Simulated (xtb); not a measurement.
## AlH2SBr: frequency calculation

System: AlH2SBr, SMILES [SH][AlH][Br].
Method: GFN2-xTB (xtb 6.7.1 later snapshot).

The geometry was optimised with GFN2-xTB.

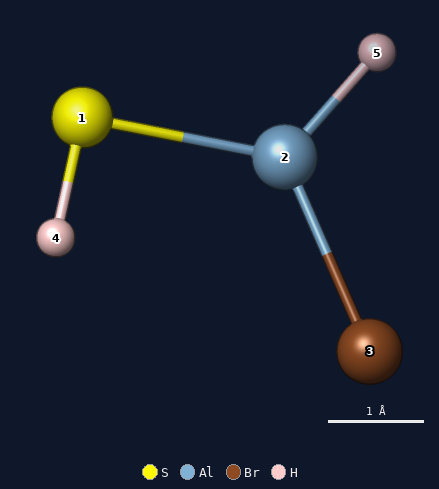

**Figure 1.** The structure (ball-and-stick view, seen at a tilt; atoms are numbered from 1 in the order of the input). Sticks mark near contacts. Bond lengths as drawn: Al–Br 2.25 Å, Al–H 1.52 Å, Al–S 2.18 Å and H–S 1.34 Å.

Input (input.xyz)
```
5
start
S     -1.70082600    -0.00111000     0.31837300
Al     0.47907500     0.11818500     0.37119800
Br     1.77948900    -0.34047200    -1.41089600
H     -1.71221300    -0.37683500    -0.96343500
H      1.20437500     0.52643100     1.64336100
```

File input.inp
```
$chrg 0
$spin 0
$end
```

Run on 1 thread of Arm Neoverse V1, 24 GiB of memory available, shared host.

Launched with:
```bash
xtb input.xyz --ptb --hess --raman --input input.inp > input.out
```

What the program printed
```
* xtb version 6.7.1
   ID    Z sym.   atoms
    1   16 S      1
    2   13 Al     2
    3   35 Br     3
    4    1 H      4, 5

           -------------------------------------------------
          |                Calculation Setup                |
           -------------------------------------------------

          program call               : xtb input.xyz --ptb --hess --raman --input input.inp
          coordinate file            : input.xyz
          omp threads                :                     1

           -------------------------------------------------
          |                 G F N 2 - x T B                 |
           -------------------------------------------------

      * Hamiltonian:
        H0-scaling (s, p, d)           1.850000    2.230000    2.230000
        zeta-weighting                 0.500000
      * Dispersion:
        s8                             2.700000
        a1                             0.520000
        a2                             5.000000
        s9                             5.000000
      * Repulsion:
        kExp                           1.500000    1.000000
        rExp                           1.000000
      * Coulomb:
        alpha                          2.000000
        third order                    shell-resolved
        anisotropic                    true
        a3                             3.000000
        a5                             4.000000
        cn-shift                       1.200000
        cn-exp                         4.000000
        max-rad                        5.000000

          ...................................................
          :                      SETUP                      :
          :.................................................:
          :  # basis functions                  32          :
          :  # atomic orbitals                  29          :
          :  # shells                           11          :
          :  # electrons                        18          :
          :  max. iterations                   250          :
          :  Hamiltonian                  GFN2-xTB          :
          :  restarted?                      false          :
          :  GBSA solvation                  false          :
          :  PC potential                    false          :
          :  electronic temp.          300.0000000     K    :
          :  accuracy                    1.0000000          :
          :  -> integral cutoff          0.2500000E+02      :
          :  -> integral neglect         0.1000000E-07      :
          :  -> SCF convergence          0.1000000E-05 Eh   :
          :  -> wf. convergence          0.1000000E-03 e    :
          :  Broyden damping             0.4000000          :
          :  net charge                          0          :
          :  unpaired electrons                  0          :
          ...................................................

 iter      E             dE          RMSdq      gap      omega  full diag
   1     -9.4964973 -0.949650E+01  0.199E+01    4.84       0.0  T
   2     -9.5470730 -0.505757E-01  0.134E+01    4.09       1.0  T
   3     -9.5412378  0.583520E-02  0.569E+00    4.53       1.0  T
   4     -9.5581621 -0.169243E-01  0.162E+00    4.19       1.0  T
   5     -9.5589344 -0.772304E-03  0.861E-01    4.25       1.0  T
   6     -9.5591474 -0.213011E-03  0.573E-01    4.17       1.0  T
   7     -9.5593411 -0.193673E-03  0.393E-01    4.20       1.0  T
   8     -9.5593991 -0.580345E-04  0.332E-01    4.24       1.0  T
   9     -9.5593573  0.417425E-04  0.295E-01    4.20       1.0  T
  10     -9.5594777 -0.120328E-03  0.694E-02    4.22       1.0  T
  11     -9.5594803 -0.257905E-05  0.247E-02    4.22       1.8  T
  12     -9.5594815 -0.123556E-05  0.879E-03    4.23       5.1  T
  13     -9.5594816 -0.951774E-07  0.225E-03    4.23      19.9  T
  14     -9.5594816  0.133194E-07  0.301E-03    4.23      14.9  T
  15     -9.5594816 -0.155181E-07  0.538E-04    4.23      83.1  T
  16     -9.5594816 -0.230015E-09  0.137E-04    4.23     325.7  T

   *** convergence criteria satisfied after 16 iterations ***

         #    Occupation            Energy/Eh            Energy/eV
      -------------------------------------------------------------
         1        2.0000           -0.8501401             -23.1335
       ...           ...                  ...                  ...
         3        2.0000           -0.5352822             -14.5658
         4        2.0000           -0.5203949             -14.1607
         5        2.0000           -0.4498685             -12.2415
         6        2.0000           -0.4491825             -12.2229
         7        2.0000           -0.4485406             -12.2054
         8        2.0000           -0.4312794             -11.7357
         9        2.0000           -0.4216592             -11.4739 (HOMO)
        10                         -0.2663526              -7.2478 (LUMO)
        11                         -0.2242312              -6.1016
        12                         -0.1918316              -5.2200
        13                         -0.1529152              -4.1610
        14                         -0.1479184              -4.0251
       ...                                ...                  ...
        29                          1.6522199              44.9592
      -------------------------------------------------------------
                  HL-Gap            0.1553066 Eh            4.2261 eV
             Fermi-level           -0.3440059 Eh           -9.3609 eV

 SCC (total)                   0 d,  0 h,  0 min,  0.005 sec
 SCC setup                      ...        0 min,  0.000 sec (  1.582%)
 Dispersion                     ...        0 min,  0.000 sec (  0.499%)
 classical contributions        ...        0 min,  0.000 sec (  0.126%)
 integral evaluation            ...        0 min,  0.001 sec ( 13.353%)
 iterations                     ...        0 min,  0.003 sec ( 62.609%)
 molecular gradient             ...        0 min,  0.001 sec ( 20.293%)
 printout                       ...        0 min,  0.000 sec (  1.171%)

         :::::::::::::::::::::::::::::::::::::::::::::::::::::
         ::                     SUMMARY                     ::
         :::::::::::::::::::::::::::::::::::::::::::::::::::::
         :: total energy              -9.519385166969 Eh    ::
         :: gradient norm              0.000133556685 Eh/a0 ::
         :: HOMO-LUMO gap              4.226107185312 eV    ::
         ::.................................................::
         :: SCC energy                -9.559480698480 Eh    ::
         :: -> isotropic ES            0.038670957807 Eh    ::
         :: -> anisotropic ES          0.000636651158 Eh    ::
         :: -> anisotropic XC         -0.009028293892 Eh    ::
         :: -> dispersion             -0.003100921844 Eh    ::
         :: repulsion energy           0.040095531511 Eh    ::
         :: add. restraining           0.000000000000 Eh    ::
         :: total charge               0.000000000000 e     ::
         :::::::::::::::::::::::::::::::::::::::::::::::::::::

           -------------------------------------------------
          |                Numerical Hessian                |
           -------------------------------------------------
step length          :   0.00500
SCC accuracy         :   0.30000
Hessian scale factor :   1.00000
frozen atoms in %    :   0.00000    0
RMS gradient         :   0.00013
estimated CPU  time      0.00 min
Hessian matrix computed using GFN2-xTB.

           -------------------------------------------------
          |                      P T B                      |
           -------------------------------------------------

                              @@@ @

Calculating vibrational intensities using PTB ...
estimated CPU  time      0.01 min
... done.

writing file <hessian>, containing the non-mass-weighted Hessian matrix in atomic units (Eₕ/Bohr²).

 projected vibrational frequencies (cm⁻¹)
eigval :       -0.00    -0.00    -0.00     0.00     0.00     0.00
eigval :       99.28   103.72   393.27   414.67   471.09   545.05
eigval :      629.16  1906.03  2342.14
           -------------------------------------------------
          |                Property Printout                |
           -------------------------------------------------

    * Orbital Energies and Occupations

         #    Occupation            Energy/Eh            Energy/eV
      -------------------------------------------------------------
         1        2.0000           -0.8501401             -23.1335
         2        2.0000           -0.7338426             -19.9689
         3        2.0000           -0.5352825             -14.5658
         4        2.0000           -0.5203950             -14.1607
         5        2.0000           -0.4498685             -12.2415
         6        2.0000           -0.4491826             -12.2229
         7        2.0000           -0.4485407             -12.2054
         8        2.0000           -0.4312794             -11.7357
         9        2.0000           -0.4216593             -11.4739 (HOMO)
        10                         -0.2663530              -7.2478 (LUMO)
        11                         -0.2242315              -6.1016
        12                         -0.1918317              -5.2200
        13                         -0.1529153              -4.1610
        14                         -0.1479188              -4.0251
        15                         -0.1404416              -3.8216
        16                         -0.0914439              -2.4883
        17                         -0.0278793              -0.7586
        18                         -0.0240045              -0.6532
        19                         -0.0099408              -0.2705
        20                          0.0193659               0.5270
       ...                                ...                  ...
        29                          1.6522197              44.9592
      -------------------------------------------------------------
                  HL-Gap            0.1553063 Eh            4.2261 eV
             Fermi-level           -0.3440062 Eh           -9.3609 eV

     #   Z          covCN         q      C6AA      α(0)
     1  16          1.763    -0.309   154.425    20.917
Molecule has the following symmetry elements: (sigma)
It seems to be the Cs point group
     2  13          2.519     0.419    94.147    19.918
     3  35          0.793    -0.190   189.916    22.218
     4   1          0.923     0.208     1.058     1.609
     5   1          0.886    -0.128     6.687     4.047

 Mol. C6AA /au·bohr⁶  :       1542.991920
 Mol. C8AA /au·bohr⁸  :      91189.036983
 Mol. α(0) /au        :         68.708900

Wiberg/Mayer (AO) data.
largest (>0.10) Wiberg bond orders for each atom

 ---------------------------------------------------------------------------
     #   Z sym  total        # sym  WBO       # sym  WBO       # sym  WBO
 ---------------------------------------------------------------------------
     1  16      2.247 --     2      1.258     4      0.869
     2  13      3.498 --     3      1.282     1      1.258     5      0.871
     3  35      1.387 --     2      1.282
     4   1      0.957 --     1      0.869
     5   1      0.984 --     2      0.871
 ---------------------------------------------------------------------------

Topologies differ in total number of bonds
Writing topology from bond orders to xtbtopo.mol

molecular dipole:
                 x           y           z       tot (Debye)
 q only:       -0.234      -0.059      -0.163
   full:       -0.408       0.132       0.521       1.714
molecular quadrupole (traceless):
                xx          xy          yy          xz          yz          zz
 q only:       -2.538       1.025       2.562       4.330      -0.580      -0.025
  q+dip:       -4.578       2.454       5.463      10.037      -1.491      -0.885
   full:       -6.235       2.049       8.209       9.444      -2.759      -1.973

           -------------------------------------------------
          |               Frequency Printout                |
           -------------------------------------------------
 projected vibrational frequencies (cm⁻¹)
eigval :       -0.00    -0.00    -0.00     0.00     0.00     0.00
eigval :       99.28   103.72   393.27   414.67   471.09   545.05
eigval :      629.16  1906.03  2342.14
 reduced masses (amu)
    1:      4.88    2:     20.05    3:     10.95    4:     24.38    5:     29.97    6:     19.60
    7:      1.10    8:     10.17    9:     11.34   10:      1.24   11:      1.11   12:      2.66
   13:      1.62   14:      1.04   15:      1.04
 IR intensities (km·mol⁻¹)
    1:      0.01    2:      0.00    3:      0.00    4:      0.00    5:      0.00    6:      0.00
    7:     15.97    8:     13.76    9:     34.00   10:    169.24   11:     62.29   12:     13.26
   13:    295.89   14:    179.52   15:      1.70
 Raman intensities (Ä⁴*amu⁻¹)
    1:      2.77    2:      0.64    3:      0.88    4:      1.50    5:      0.03    6:      0.34
    7:      5.60    8:      3.03    9:     13.04   10:      0.96   11:      2.95   12:      9.56
   13:      3.43   14:    169.02   15:     97.97
 output can be read by thermo (or use thermo option).
 writing <g98.out> molden fake output.
 recommended (thermochemical) frequency scaling factor: 1.0
           -------------------------------------------------
          |             Thermodynamic Functions             |
           -------------------------------------------------

cs  symmetry found (for desy threshold:  0.10E+00) used in thermo

          ...................................................
          :                      SETUP                      :
          :.................................................:
          :  # frequencies                           9      :
          :  # imaginary freq.                       0      :
          :  linear?                             false      :
          :  only rotor calc.                    false      :
          :  symmetry                               cs      :
          :  rotational number                       1      :
          :  scaling factor                  1.0000000      :
          :  rotor cutoff                   50.0000000 cm⁻¹ :
          :  imag. cutoff                  -20.0000000 cm⁻¹ :
          :.................................................:

    mode    ω/cm⁻¹     T·S(HO)/kcal·mol⁻¹    T·S(FR)/kcal·mol⁻¹   T·S(vib)
   ------------------------------------------------------------------------
       1     99.28    -1.03409 ( 93.96%)    -0.85315 (  6.04%)    -1.02315
       2    103.72    -1.00871 ( 94.88%)    -0.84022 (  5.12%)    -1.00008
   ------------------------------------------------------------------------

   temp. (K)  partition function   enthalpy   heat capacity  entropy
                                   cal/mol     cal/K/mol   cal/K/mol   J/K/mol
 298.15  VIB   11.5                 1668.989     10.167     10.378
         ROT  0.164E+06              888.727      2.981     26.838
         INT  0.187E+07             2557.716     13.148     37.216
         TR   0.512E+26             1481.212      4.968     40.741
         TOT                        4038.9287    18.1163    77.9577   326.1752

       T/K    H(0)-H(T)+PV         H(T)/Eh          T*S/Eh         G(T)/Eh
   ------------------------------------------------------------------------
    298.15    0.643644E-02    0.221658E-01    0.370402E-01   -0.148744E-01
   ------------------------------------------------------------------------

         :::::::::::::::::::::::::::::::::::::::::::::::::::::
         ::                  THERMODYNAMIC                  ::
         :::::::::::::::::::::::::::::::::::::::::::::::::::::
         :: total free energy          -9.534259587964 Eh   ::
         ::.................................................::
         :: total energy               -9.519385166974 Eh   ::
         :: zero point energy           0.015729371174 Eh   ::
         :: G(RRHO) w/o ZPVE           -0.030603792164 Eh   ::
         :: G(RRHO) contrib.           -0.014874420991 Eh   ::
         :::::::::::::::::::::::::::::::::::::::::::::::::::::

           -------------------------------------------------
          | TOTAL ENERGY               -9.519385166974 Eh   |
          | TOTAL ENTHALPY             -9.497219353218 Eh   |
          | TOTAL FREE ENERGY          -9.534259587964 Eh   |
          | GRADIENT NORM               0.000133475901 Eh/α |
          | HOMO-LUMO GAP               4.226098639000 eV   |
           -------------------------------------------------

------------------------------------------------------------------------
------------------------------------------------------------------------
 total:
 *  cpu-time:     0 d,  0 h,  0 min,  0.423 sec
 * ratio c/w:     1.000 speedup
 SCF:
 *  cpu-time:     0 d,  0 h,  0 min,  0.005 sec
 * ratio c/w:     1.000 speedup
 analytical hessian:
 *  cpu-time:     0 d,  0 h,  0 min,  0.410 sec
 * ratio c/w:     1.000 speedup
```

Standard error
```
normal termination of xtb
```

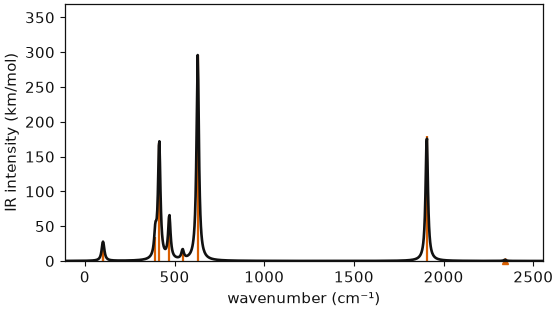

**Figure 2.** Harmonic infrared spectrum, unscaled: sticks (degenerate modes added up, dark ones marked on the axis) with a Lorentzian envelope of 16 cm⁻¹ full width, scaled to the tallest stick. 9 modes from 99 to 2342 cm⁻¹, none imaginary. The strongest line is at 629 cm⁻¹ (296 km/mol). All modes, in cm⁻¹ (km/mol): 99 (16.0), 104 (13.8), 393 (34), 415 (169), 471 (62), 545 (13.3), 629 (296), 1906 (180), 2342 (1.7).

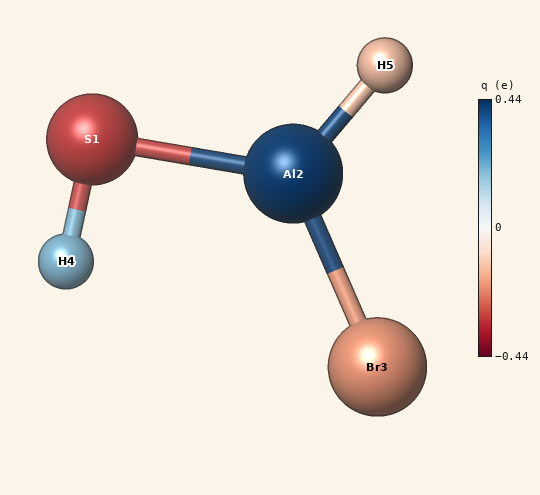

**Figure 3.** Mulliken charges, as the colour of each atom (ball-and-stick view, seen on its broad side; atoms are numbered from 1 in the order of the input). By element: S −0.31, Al +0.42, Br −0.19 and H −0.13 to +0.21 e.

Key numbers

```tsv
quantity	value
outcome	converged
electrons treated	18
total energy	−9.519385 hartree
dispersion energy	−0.003101 hartree
basis functions	32
HOMO	−11.47 eV
LUMO	−7.25 eV
zero-point energy	0.015729 hartree
dipole moment	1.72 D
wavenumbers, lowest and highest	99 and 2342 cm⁻¹
peak memory	0.076 GiB
```
